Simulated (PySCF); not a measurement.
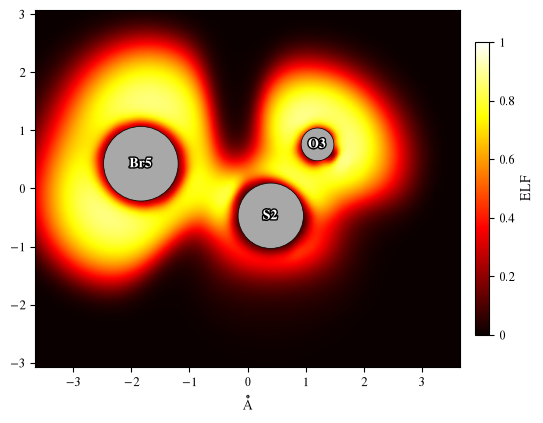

The picture shows: BrO3S (charge −1). Electron localisation function on the plane of atoms O3, S2 and Br5. Grey discs cover the atomic cores.

Geometry: PBE0-D3(BJ)/def2-SVPD.

All numbers below come from wB97M-D3(BJ)/def2-TZVPD, SCF density, gas phase in PySCF 2.14.0.

```xyz
5

O    -0.3494    1.4058   -0.0211
S    -0.0246    0.0163   -0.3646
O    -1.1484   -0.9280   -0.3735
O     1.2498   -0.4974    0.1511
Br    0.4565    0.2075   -2.7157
```

Q: Describe what can be read from this map.

A: Atoms in the plane: S, O and Br. S–O (1.47 Å): the ELF peaks at about 0.80 between the atoms; a short, strongly polar bond. S–Br (2.41 Å): the ELF peaks at about 0.80 between the atoms (a shared electron pair). The ELF also peaks beside Br5 and O3, away from the bonds: lone-pair regions.

The PySCF run behind this (5 atoms in its input) took 58 s (wall time) on one thread of Arm Neoverse V1, with a peak memory of 0.93 GiB. The host was shared with other jobs.
